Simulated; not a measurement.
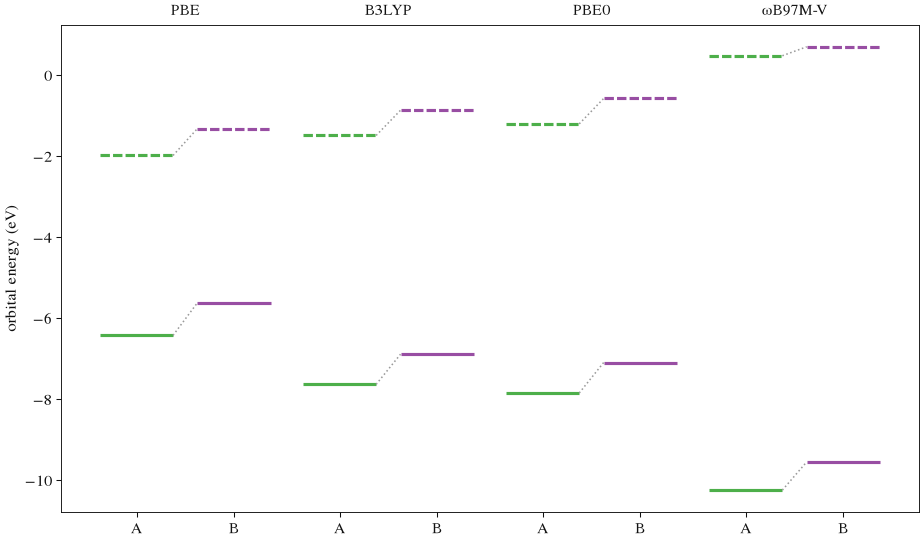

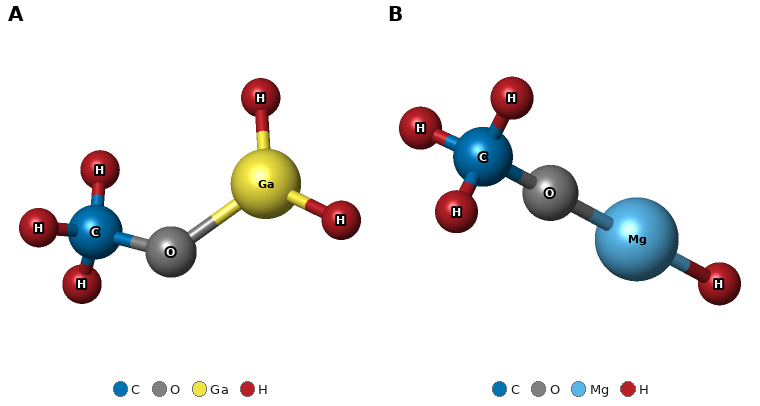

One change: A, CH₅GaO (SMILES C[O][GaH2]), becomes B, CH₄MgO (SMILES C[O][MgH]). GaH₂ on O is replaced by MgH. HOMO (solid) and LUMO (dashed) computed in def2-TZVPP at PBE0-D4/def2-TZVP geometries, both minima by their frequencies, gas phase. Empty levels above zero depend strongly on the basis.

What does the change do to HOMO and LUMO?

PBE: the HOMO rises by 0.81 eV, the LUMO rises by 0.66 eV, and the separation goes from 4.44 to 4.30 eV. B3LYP: the HOMO rises by 0.74 eV, the LUMO rises by 0.62 eV, and the separation goes from 6.14 to 6.02 eV. PBE0: the HOMO rises by 0.75 eV, the LUMO rises by 0.63 eV, and the separation goes from 6.64 to 6.52 eV. ωB97M-V: the HOMO rises by 0.70 eV, the LUMO rises by 0.22 eV, and the separation goes from 10.72 to 10.25 eV.

Do the functionals agree on the effect?

They agree on the direction for both levels; the HOMO shift lies between 0.70 and 0.81 eV and the LUMO shift between 0.22 and 0.66 eV, while the separations themselves differ by up to 6.3 eV between functionals.
